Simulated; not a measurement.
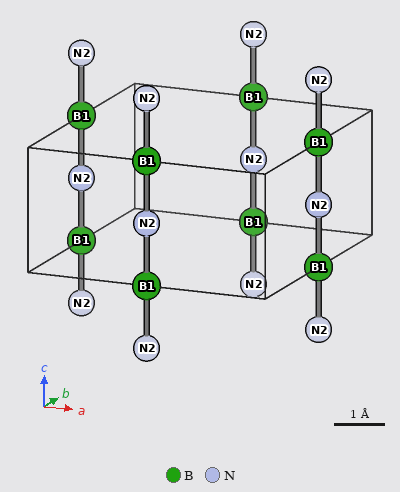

Figure 1. The structure as given in the input (ball-and-stick view of the cell 2 times as large as that of the calculation, set on its symmetry axes, seen slightly off an axis; neighbours outside the cell are drawn fainter; atoms are numbered from 1 in the order of the input).

BN: geometry relaxation (part 1 of 2)

The run: geometry relaxation of BN (2 atoms in the cell). Method and program: DFT, r2SCAN, paw_fr, spin-orbit coupling.

The structure was built on a prototype by a generator; it need not be a known phase. The run did not end well. Figures and captions count atoms from 1; the log counts them from 0 in places.

**What the program printed**
```
Engine: dft, aarch64-unknown-linux-gnu
Pseudopotentials: kind: paw_fr
Pseudopotential: B, paw_fr, valence charge 3, recommended cutoff 500 eV (meta_gga), B.paw#standard-fr
Pseudopotential: N, paw_fr, valence charge 5, recommended cutoff 500 eV (meta_gga), N.paw#standard-fr
Functional definition: r2SCAN
  parameter k0 = 0.174
  parameter k1 = 0.065
  parameter a1 = 4.9479
  exchange = r2scan_x(k0 = k0, k1 = k1, a1 = a1)
  correlation = r2scan_c
non-collinear run that drives no moment, with spin-orbit: no starting moment large enough to seed its density (crystal.atoms[].spin), no starting occupations that ask for one, no magnetisation constraint and no magnetic field, so the semilocal B_xc is pinned to zero
Crystal: 2 atoms, lattice volume = 36.806 Å³
Basis set: ecut = 500 eV, 945 PW (Γ), exchange–correlation on 120×120×80 points (64 copies of the dense FFT grid, shifted against one another)
Bands: 16, of which v1, the nominal top of the filled ones, is band 8 counted from 1 (7 counted from 0)
Symmetry: 8 space group operations + 8 with time reversal
Magnetic group: BNS 65.482 (UNI 580), of the structure as read, at distance tolerance 3.3e-5 Å
k-points: 78 of 360
Projection manifold: j_resolved (fully-relativistic pseudo-atomic orbitals)
Non-local potential: B, projectors of the file, l = 0: 2, l = 1: 4, l = 2: 2
Non-local potential: N, projectors of the file, l = 0: 2, l = 1: 4, l = 2: 2
PAW form: soft (Blöchl's): semilocal exchange-correlation on the pseudo side does not see the compensation charge
PAW frozen core: B, regenerated for the run's functional (the file was generated under x = pbe(κ = 0.804, μ = 0.2195149727645171), c = pbe(β = 0.06672455060314922))
PAW frozen core: N, regenerated for the run's functional (the file was generated under x = pbe(κ = 0.804, μ = 0.2195149727645171), c = pbe(β = 0.06672455060314922))
PAW one-centre angular grid: B, 302 points (default); XC on 160 Gauss nodes
PAW one-centre angular grid: N, 302 points (default); XC on 160 Gauss nodes
Initial density: superposition of atomic densities (chi_scale 0.1, normalization cell, long waves kept (reshape's long-wave potential 0.01 eV rms))
Initial wavefunctions: pseudopotential atomic-orbital guess
Functional: x = r2scan, c = r2scan; τ floored in thin density (d = 2e-4 eV/Å³)
SCF iter   1: F=—  HF=-544.120595 eV  |F-HF|=—  |Δ(HF+E_count)|=         —  Δρ=1.21e-1  dr2=5.78e0  dr2_τ=2.19e-1  dr2_m=0.00e0 (ungated)  ethr=3.10e-3  |M|=0.00e0 ∫|m|=0.00e0 μB  |m|>n=0.0e0 m-floor=0.0e0 τ_xc=0.0e0  β_m=0.30  ⟨swp⟩=7.1  Hψ=4371  notcnv=0
preconditioner: auto → none  [insulator: Δε(μ)=5.277 eV  Ē_g=18.161 eV  σ=0.020 eV  W_gap=1.00  n_scr=4 (ndim 8)  ℏωp=17.3 eV  f_vac=0.099  D(μ)=0.00/eV (n_scr^D=0)  ε∞_Penn≈1.9]
SCF iter   2: F=—  HF=-542.513969 eV  |F-HF|=—  |Δ(HF+E_count)|=    1.61e0  Δρ=5.17e-2  dr2=7.52e-1  dr2_τ=3.06e-2  dr2_m=0.00e0 (ungated)  ethr=3.10e-3  |M|=0.00e0 ∫|m|=0.00e0 μB  |m|>n=0.0e0 m-floor=0.0e0 τ_xc=0.0e0  β_m=0.37  ⟨swp⟩=2.9  Hψ=1571  notcnv=0  defer=260
SCF iter   3: F=—  HF=-542.338039 eV  |F-HF|=—  |Δ(HF+E_count)|=   1.76e-1  Δρ=2.46e-2  dr2=1.03e-1  dr2_τ=1.85e-3  dr2_m=0.00e0 (ungated)  ethr=3.10e-3  |M|=0.00e0 ∫|m|=0.00e0 μB  |m|>n=0.0e0 m-floor=0.0e0 τ_xc=0.0e0  β_m=0.52  ⟨swp⟩=2.6  Hψ=1078  notcnv=0  defer=258
SCF iter   4: F=—  HF=-542.333244 eV  |F-HF|=—  |Δ(HF+E_count)|=   4.79e-3  Δρ=4.37e-3  dr2=3.05e-3  dr2_τ=1.07e-4  dr2_m=0.00e0 (ungated)  ethr=1.29e-3  |M|=0.00e0 ∫|m|=0.00e0 μB  |m|>n=0.0e0 m-floor=0.0e0 τ_xc=0.0e0  β_m=0.71  ⟨swp⟩=3.0  Hψ=1223  notcnv=0  defer=258
SCF iter   5: F=—  HF=-542.334636 eV  |F-HF|=—  |Δ(HF+E_count)|=   1.39e-3  Δρ=1.01e-3  dr2=2.12e-4  dr2_τ=6.92e-6  dr2_m=0.00e0 (ungated)  ethr=3.81e-5  |M|=0.00e0 ∫|m|=0.00e0 μB  |m|>n=0.0e0 m-floor=0.0e0 τ_xc=0.0e0  β_m=0.69  ⟨swp⟩=2.4  Hψ=984  notcnv=0  defer=258
SCF iter   6: F=—  HF=-542.334577 eV  |F-HF|=—  |Δ(HF+E_count)|=   5.86e-5  Δρ=1.50e-4  dr2=3.09e-6  dr2_τ=4.46e-8  dr2_m=0.00e0 (ungated)  ethr=2.64e-6  |M|=0.00e0 ∫|m|=0.00e0 μB  |m|>n=0.0e0 m-floor=0.0e0 τ_xc=0.0e0  β_m=0.85  ⟨swp⟩=2.4  Hψ=794  notcnv=0  defer=258
SCF iter   7: F=—  HF=-542.334579 eV  |F-HF|=—  |Δ(HF+E_count)|=   1.26e-6  Δρ=9.80e-6  dr2=2.89e-8  dr2_τ=2.47e-10  dr2_m=0.00e0 (ungated)  ethr=1.25e-9  |M|=0.00e0 ∫|m|=0.00e0 μB  |m|>n=0.0e0 m-floor=0.0e0 τ_xc=0.0e0  β_m=0.79  ⟨swp⟩=9.5  Hψ=4840  notcnv=0
SCF iter   8: F=-542.334579 eV  HF=-542.334579 eV  |F-HF|=3.50e-10  |Δ(HF+E_count)|=   3.87e-9  Δρ=9.70e-7  dr2=1.16e-10  dr2_τ=4.20e-12  dr2_m=0.00e0 (ungated)  ethr=3.62e-10  |M|=0.00e0 ∫|m|=0.00e0 μB  |m|>n=0.0e0 m-floor=0.0e0 τ_xc=0.0e0  ⟨swp⟩=2.9  Hψ=2252  notcnv=0
SCF 1 converged in 8 iterations: F = -542.334579 eV  dr2 = 1.16e-10
  greatest PAW one-centre occupation: 0.811 electrons in one spin orbital (limit 2), on the N atom at site 1 (counted from 0), in its partial waves of l = 0
relax step   1: F+E_penalty+E_count = -542.33457867 eV  Δ(F+E_penalty+E_count) = +0.000e0 eV  max|allowed force component| = 3.944e-31 eV/Å  Δτ_max = 0.0000 Å  P = +0.071 GPa  Ω = 36.806 Å³  (8 SCF iters, dr2 threshold 1.00e-7 eV, accepted)
Crystal: 2 atoms, lattice volume = 37.070 Å³
Projection manifold: j_resolved (fully-relativistic pseudo-atomic orbitals)
Initial density: handed on by an earlier stage of this run
Initial wavefunctions: those handed on with the density
iter 1 solved again at ethr=2.68e-6 eV; its pass at ethr=3.10e-3 eV (dr2=2.14e-4 eV) is discarded
SCF iter   1: F=—  HF=-542.334381 eV  |F-HF|=—  |Δ(HF+E_count)|=         —  Δρ=5.02e-4  dr2=1.53e-4  dr2_τ=3.78e-5  dr2_m=0.00e0 (ungated)  ethr=2.68e-6  |M|=0.00e0 ∫|m|=0.00e0 μB  |m|>n=0.0e0 m-floor=0.0e0 τ_xc=0.0e0  β_m=0.30  ⟨swp⟩=2.0  Hψ=3618  notcnv=0
preconditioner: auto → none  [insulator: Δε(μ)=3.353 eV  Ē_g=16.392 eV  σ=0.020 eV  W_gap=1.00  n_scr=4 (ndim 8)  ℏωp=17.2 eV  f_vac=0.225  D(μ)=0.00/eV (n_scr^D=0)  ε∞_Penn≈2.1]
SCF iter   2: F=—  HF=-542.334804 eV  |F-HF|=—  |Δ(HF+E_count)|=   4.23e-4  Δρ=2.90e-4  dr2=4.25e-5  dr2_τ=4.83e-7  dr2_m=0.00e0 (ungated)  ethr=1.91e-6  |M|=0.00e0 ∫|m|=0.00e0 μB  |m|>n=0.0e0 m-floor=0.0e0 τ_xc=0.0e0  β_m=0.45  ⟨swp⟩=2.1  Hψ=1253  notcnv=0
SCF iter   3: F=—  HF=-542.334810 eV  |F-HF|=—  |Δ(HF+E_count)|=   6.30e-6  Δρ=1.06e-4  dr2=2.78e-6  dr2_τ=7.73e-8  dr2_m=0.00e0 (ungated)  ethr=5.32e-7  |M|=0.00e0 ∫|m|=0.00e0 μB  |m|>n=0.0e0 m-floor=0.0e0 τ_xc=0.0e0  β_m=0.56  ⟨swp⟩=2.2  Hψ=929  notcnv=0
SCF iter   4: F=—  HF=-542.334812 eV  |F-HF|=—  |Δ(HF+E_count)|=   2.15e-6  Δρ=1.99e-5  dr2=1.22e-7  dr2_τ=1.04e-9  dr2_m=0.00e0 (ungated)  ethr=3.47e-8  |M|=0.00e0 ∫|m|=0.00e0 μB  |m|>n=0.0e0 m-floor=0.0e0 τ_xc=0.0e0  β_m=0.78  ⟨swp⟩=2.3  Hψ=914  notcnv=0
SCF iter   5: F=-542.334812 eV  HF=-542.334812 eV  |F-HF|=2.15e-8  |Δ(HF+E_count)|=   1.34e-7  Δρ=9.97e-6  dr2=3.74e-8  dr2_τ=6.99e-10  dr2_m=0.00e0 (ungated)  ethr=1.25e-9  |M|=0.00e0 ∫|m|=0.00e0 μB  |m|>n=0.0e0 m-floor=0.0e0 τ_xc=0.0e0  ⟨swp⟩=5.6  Hψ=2896  notcnv=0
SCF 2 converged in 5 iterations: F = -542.334812 eV  dr2 = 3.74e-8
relax step   2: F+E_penalty+E_count = -542.33481215 eV  Δ(F+E_penalty+E_count) = -2.335e-4 eV  max|allowed force component| = 1.578e-30 eV/Å  Δτ_max = 0.0000 Å  P = +0.093 GPa  Ω = 37.070 Å³  energy of the carried Pulay correction = -4.226e-5 eV  (5 SCF iters, dr2 threshold 9.97e-8 eV, accepted)
Crystal: 2 atoms, lattice volume = 38.426 Å³
Basis set: ecut = 500 eV, 971 PW (Γ), exchange–correlation on 120×120×80 points (64 copies of the dense FFT grid, shifted against one another)
Projection manifold: j_resolved (fully-relativistic pseudo-atomic orbitals)
iter 1 solved again at ethr=5.30e-5 eV; its pass at ethr=3.10e-3 eV (dr2=4.24e-3 eV) is discarded
SCF iter   1: F=—  HF=-542.323690 eV  |F-HF|=—  |Δ(HF+E_count)|=         —  Δρ=2.55e-3  dr2=4.11e-3  dr2_τ=9.72e-4  dr2_m=0.00e0 (ungated)  ethr=5.30e-5  |M|=0.00e0 ∫|m|=0.00e0 μB  |m|>n=0.0e0 m-floor=0.0e0 τ_xc=0.0e0  β_m=0.30  ⟨swp⟩=2.0  Hψ=3771  notcnv=0
preconditioner: auto → none  [insulator: Δε(μ)=3.446 eV  Ē_g=16.246 eV  σ=0.020 eV  W_gap=1.00  n_scr=4 (ndim 8)  ℏωp=16.9 eV  f_vac=0.261  D(μ)=0.00/eV (n_scr^D=0)  ε∞_Penn≈2.1]
SCF iter   2: F=—  HF=-542.335109 eV  |F-HF|=—  |Δ(HF+E_count)|=   1.14e-2  Δρ=1.47e-3  dr2=1.20e-3  dr2_τ=1.15e-5  dr2_m=0.00e0 (ungated)  ethr=5.14e-5  |M|=0.00e0 ∫|m|=0.00e0 μB  |m|>n=0.0e0 m-floor=0.0e0 τ_xc=0.0e0  β_m=0.46  ⟨swp⟩=3.1  Hψ=1549  notcnv=0  defer=2
SCF iter   3: F=—  HF=-542.335231 eV  |F-HF|=—  |Δ(HF+E_count)|=   1.22e-4  Δρ=5.11e-4  dr2=6.08e-5  dr2_τ=1.74e-6  dr2_m=0.00e0 (ungated)  ethr=1.50e-5  |M|=0.00e0 ∫|m|=0.00e0 μB  |m|>n=0.0e0 m-floor=0.0e0 τ_xc=0.0e0  β_m=0.58  ⟨swp⟩=3.0  Hψ=1240  notcnv=0  defer=4
SCF iter   4: F=—  HF=-542.335282 eV  |F-HF|=—  |Δ(HF+E_count)|=   5.11e-5  Δρ=1.14e-4  dr2=5.61e-6  dr2_τ=2.88e-8  dr2_m=0.00e0 (ungated)  ethr=7.60e-7  |M|=0.00e0 ∫|m|=0.00e0 μB  |m|>n=0.0e0 m-floor=0.0e0 τ_xc=0.0e0  β_m=0.79  ⟨swp⟩=2.6  Hψ=1086  notcnv=0  defer=4
SCF iter   5: F=—  HF=-542.335286 eV  |F-HF|=—  |Δ(HF+E_count)|=   3.76e-6  Δρ=8.20e-5  dr2=2.72e-6  dr2_τ=4.23e-8  dr2_m=0.00e0 (ungated)  ethr=7.02e-8  |M|=0.00e0 ∫|m|=0.00e0 μB  |m|>n=0.0e0 m-floor=0.0e0 τ_xc=0.0e0  β_m=0.66  ⟨swp⟩=2.0  Hψ=934  notcnv=0  defer=4
SCF iter   6: F=—  HF=-542.335285 eV  |F-HF|=—  |Δ(HF+E_count)|=   3.39e-7  Δρ=2.45e-5  dr2=2.42e-7  dr2_τ=8.62e-10  dr2_m=0.00e0 (ungated)  ethr=3.40e-8  |M|=0.00e0 ∫|m|=0.00e0 μB  |m|>n=0.0e0 m-floor=0.0e0 τ_xc=0.0e0  β_m=0.83  ⟨swp⟩=2.0  Hψ=870  notcnv=0  defer=4
SCF iter   7: F=-542.335285 eV  HF=-542.335285 eV  |F-HF|=2.80e-9  |Δ(HF+E_count)|=   3.18e-8  Δρ=4.32e-6  dr2=7.17e-9  dr2_τ=2.57e-11  dr2_m=0.00e0 (ungated)  ethr=8.87e-10  |M|=0.00e0 ∫|m|=0.00e0 μB  |m|>n=0.0e0 m-floor=0.0e0 τ_xc=0.0e0  ⟨swp⟩=5.1  Hψ=2800  notcnv=0
SCF 3 converged in 7 iterations: F = -542.335285 eV  dr2 = 7.17e-9
relax step   3: F+E_penalty+E_count = -542.33528540 eV  Δ(F+E_penalty+E_count) = -4.733e-4 eV  max|allowed force component| = 1.229e-29 eV/Å  Δτ_max = 0.0000 Å  P = +0.055 GPa  Ω = 38.426 Å³  energy of the carried Pulay correction = -2.541e-4 eV  (7 SCF iters, dr2 threshold 7.10e-8 eV, accepted)
Crystal: 2 atoms, lattice volume = 38.640 Å³
Basis set: ecut = 500 eV, 975 PW (Γ), exchange–correlation on 120×120×80 points (64 copies of the dense FFT grid, shifted against one another)
Projection manifold: j_resolved (fully-relativistic pseudo-atomic orbitals)
iter 1 solved again at ethr=1.91e-6 eV; its pass at ethr=3.10e-3 eV (dr2=1.53e-4 eV) is discarded
```

Cost: the run behind this (2 atoms in its input) was stopped at its time limit after 96 s of wall time on one thread of Arm Neoverse V2, with a peak memory of 0.48 GiB. Command: `dft run input.yaml --threads 1 --pin off --max-ram 3072MiB --backend cpu --events-out ev --progress --plain --runs-dir out`. The host was shared with other jobs. The program was a development build.
